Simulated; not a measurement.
**Geometry relaxation of CClFInN**

System: CClFInN, SMILES N#[C][In]([F])[Cl].
Method: r2SCAN/def2-SVP, RKS, core potentials def2-SVP.

The geometry comes from this level: PBE0-D4/def2-TZVP. Figures and captions count atoms from 1; the log counts them from 0 in places.

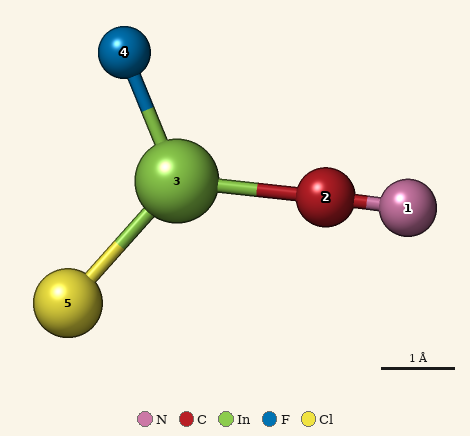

The input geometry (ball-and-stick view, seen on its broad side; atoms are numbered from 1 in the order of the input). Sticks mark near contacts. Bond lengths as drawn: Cl–In 2.28 Å, C–In 2.08 Å, C–N 1.15 Å and F–In 1.92 Å.

### The input
```yaml
basis:
  gaussian: {orbitals: def2-SVP}
crystal:
  periodic: [false, false, false]
  atoms:
    - {symbol: "N", position_ang: [-1.392600, 1.451400, 1.648800]}
    - {symbol: C, position_ang: [-0.781900, 0.784400, 0.934900]}
    - {symbol: In, position_ang: [0.330400, -0.389600, -0.376400]}
    - {symbol: F, position_ang: [0.434400, -2.280900, -0.039700]}
    - {symbol: Cl, position_ang: [1.459700, 0.361000, -2.209100]}
total_charge: 0
hamiltonian: {xc: r2scan}
relax: {}
```

Run as:
```bash
dft run molecule.yaml --threads 1 --pin off --max-ram 3480MiB --events-out events.jsonl --progress --plain --runs-dir runs
```

### Log
```
The last accepted step is kept in runs//last_step.txt (removed where the run ends without a failure and the disk answers)
Functional definition: r2SCAN
  name "r2SCAN"
  parameter k0 = 0.174
  parameter k1 = 0.065
  parameter a1 = 4.9479
  exchange = r2scan_x(k0 = k0, k1 = k1, a1 = a1)
  correlation = r2scan_c
989 factors; their error is unknown
mean field evaluation 1: about -22924.9228 eV, gradient 5.6e1 eV
mean field evaluation 2: about -22869.4642 eV, gradient 1.7e2 eV
mean field evaluation 4: about -22931.3983 eV, gradient 1.6e1 eV
mean field evaluation 8: about -22931.9232 eV, gradient 1.1e-1 eV
mean field evaluation 16: about -22931.8868 eV, gradient 7.5e-5 eV
mean field -22931.88683693 eV, -842.7312974658 hartree, gradient 1.6e-5 eV, S^2 0.000000; 0 other end points of the search recorded, 0 dependent functions left out
the calculation of the forces begins
reference -22931.88685159 eV, -842.7312980049 hartree; 30, 30 occupied and 56, 56 virtual orbitals, 989 factors
relax step   1: F+E_penalty+E_count = -22931.88683693 eV  Δ(F+E_penalty+E_count) = +0.000e0 eV  max|allowed force component| = 1.046e0 eV/Å  Δτ_max = 0.0000 Å  (29 SCF iters, accepted)
these checks for a lower state are left out or cut short: starts, cluster_reference, orbital_swaps, neighbouring_geometries, increment
989 factors; their error is unknown
mean field -22931.91444593 eV, -842.7323120781 hartree, gradient 1.9e-5 eV, S^2 0.000000; 0 other end points of the search recorded, 0 dependent functions left out
the calculation of the forces begins
reference -22931.91446051 eV, -842.7323126140 hartree; 30, 30 occupied and 56, 56 virtual orbitals, 989 factors
relax step   2: F+E_penalty+E_count = -22931.91444593 eV  Δ(F+E_penalty+E_count) = -2.761e-2 eV  max|allowed force component| = 8.666e-2 eV/Å  Δτ_max = 0.0333 Å  (32 SCF iters, accepted)
these checks for a lower state are left out or cut short: starts, cluster_reference, orbital_swaps, neighbouring_geometries, increment
989 factors; their error is unknown
mean field evaluation 32: about -22931.9150 eV, gradient 2.3e-5 eV
mean field -22931.91495958 eV, -842.7323309544 hartree, gradient 2.3e-5 eV, S^2 0.000000; 0 other end points of the search recorded, 0 dependent functions left out
the calculation of the forces begins
reference -22931.91497417 eV, -842.7323314905 hartree; 30, 30 occupied and 56, 56 virtual orbitals, 989 factors
relax step   3: F+E_penalty+E_count = -22931.91495958 eV  Δ(F+E_penalty+E_count) = -5.137e-4 eV  max|allowed force component| = 1.940e-2 eV/Å  Δτ_max = 0.0103 Å  (32 SCF iters, accepted)
these checks for a lower state are left out or cut short: starts, cluster_reference, orbital_swaps, neighbouring_geometries, increment
989 factors; their error is unknown
mean field -22931.91500263 eV, -842.7323325364 hartree, gradient 1.0e-5 eV, S^2 0.000000; 0 other end points of the search recorded, 0 dependent functions left out
the calculation of the forces begins
reference -22931.91501722 eV, -842.7323330724 hartree; 30, 30 occupied and 56, 56 virtual orbitals, 989 factors
relax step   4: F+E_penalty+E_count = -22931.91500263 eV  Δ(F+E_penalty+E_count) = -4.305e-5 eV  max|allowed force component| = 7.198e-3 eV/Å  Δτ_max = 0.0036 Å  (25 SCF iters, accepted)
```

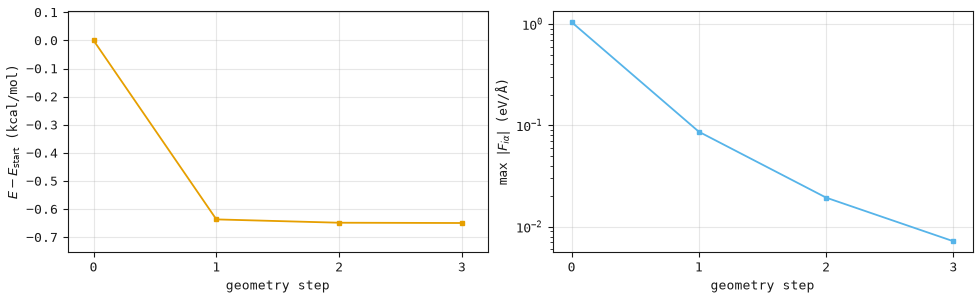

Progress of the relaxation, step by step (the first geometry is step 0 here and step 1 in the log).

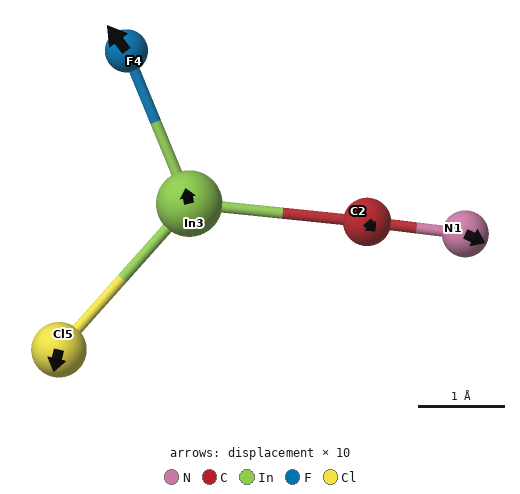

The starting structure with the displacements as black arrows, magnified 10 times (ball-and-stick view, seen on its broad side). The two geometries are laid on each other by the best rigid fit. The atom that moves furthest after the best rigid fit is F4 (0.038 Å). By element the largest moves are F 0.038 Å, Cl 0.027 Å, N 0.026 Å, In 0.019 Å, C 0.015 Å. Among the contacts that change: In3–Cl5 2.280 → 2.314 Å, In3–F4 1.924 → 1.942 Å, C2–In3 2.082 → 2.099 Å, N1–C2 1.152 → 1.166 Å. The energy falls by 0.65 kcal/mol in 3 geometry steps. The largest force component goes from 1 to 0.0072 eV/Å. (Atoms are counted from 1 in the order of the input.)

```
989 factors; their error is unknown
mean field -22931.91500263 eV, -842.7323325364 hartree, gradient 1.0e-5 eV, S^2 0.000000; 1 other end points of the search recorded, 0 dependent functions left out
the calculation of the forces begins
reference -22931.91501722 eV, -842.7323330724 hartree; 30, 30 occupied and 56, 56 virtual orbitals, 989 factors
Total energy: -22931.91501722 eV, -842.7323330724 hartree
Atom 0 at    -1.403753     1.471988     1.659768 Å, force    -0.001437    -0.002025     0.002692 eV/Å
Atom 1 at    -0.785491     0.798971     0.936275 Å, force     0.001643     0.004076    -0.003560 eV/Å
Atom 2 at     0.329649    -0.407326    -0.370877 Å, force    -0.001777    -0.007198     0.004462 eV/Å
Atom 3 at     0.441909    -2.317939    -0.040977 Å, force    -0.000187     0.003705    -0.000678 eV/Å
Atom 4 at     1.467686     0.380607    -2.225689 Å, force     0.001757     0.001442    -0.002916 eV/Å
Dipole moment:     0.151067    -0.012846    -0.215871 e Å
```

### Trajectory as extended XYZ (Å, eV, eV/Å), 4 frames, from step=1 to step=4
```
5
Properties=species:S:1:pos:R:3:forces:R:3 step=1 energy=-22931.88684
N    -1.3926    1.4514    1.6488   -0.8898   0.9514   1.0456
C    -0.7819    0.7844    0.9349    0.7601  -0.7760  -0.9025
In    0.3304   -0.3896   -0.3764   -0.1800   0.1120   0.2321
F     0.4344   -2.2809   -0.0397    0.0328  -0.4882   0.0783
Cl    1.4597    0.3610   -2.2091    0.2768   0.2008  -0.4535
5
Properties=species:S:1:pos:R:3:forces:R:3 step=2 energy=-22931.91445
N    -1.4065    1.4697    1.6642    0.0525  -0.0700  -0.0579
C    -0.7882    0.7944    0.9414   -0.0449   0.0867   0.0426
In    0.3300   -0.4013   -0.3730    0.0345   0.0145  -0.0538
F     0.4393   -2.3110   -0.0390    0.0039  -0.0121  -0.0025
Cl    1.4753    0.3745   -2.2352   -0.0459  -0.0191   0.0716
5
Properties=species:S:1:pos:R:3:forces:R:3 step=3 energy=-22931.91496
N    -1.4044    1.4716    1.6608    0.0053  -0.0128  -0.0043
C    -0.7864    0.7975    0.9380   -0.0030   0.0194  -0.0008
In    0.3298   -0.4051   -0.3717   -0.0014  -0.0143   0.0057
F     0.4415   -2.3158   -0.0410    0.0003   0.0042  -0.0015
Cl    1.4694    0.3782   -2.2276   -0.0013   0.0035   0.0010
5
Properties=species:S:1:pos:R:3:forces:R:3 step=4 energy=-22931.91500
N    -1.4038    1.4720    1.6598   -0.0014  -0.0020   0.0027
C    -0.7855    0.7990    0.9363    0.0016   0.0041  -0.0036
In    0.3296   -0.4073   -0.3709   -0.0018  -0.0072   0.0045
F     0.4419   -2.3179   -0.0410   -0.0002   0.0037  -0.0007
Cl    1.4677    0.3806   -2.2257    0.0018   0.0014  -0.0029
```

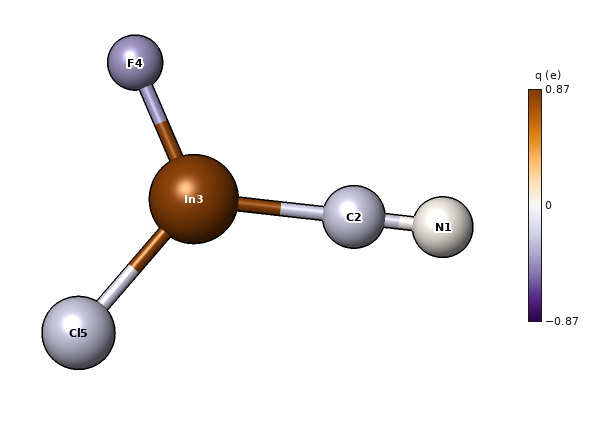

Mulliken charges, as the colour of each atom (ball-and-stick view, seen on its broad side; atoms are numbered from 1 in the order of the input). By element: N +0.03, C −0.22, In +0.82, F −0.41 and Cl −0.23 e.

### Results in brief

```json
{"quantity": "outcome", "value": "converged"}
{"quantity": "total energy", "value": "−842.732333 hartree"}
{"quantity": "basis functions", "value": "86"}
{"quantity": "largest force", "value": "0.009 eV/Å"}
{"quantity": "SCF solution under orbital rotations", "value": "stable"}
{"quantity": "dipole moment", "value": "1.27 D"}
{"quantity": "hardware", "value": "1 thread of Intel Xeon @ 2.50GHz (Skylake/Cascade Lake), 128 GiB of memory available, shared host"}
{"quantity": "wall time", "value": "24 s"}
{"quantity": "peak memory", "value": "0.18 GiB"}
```
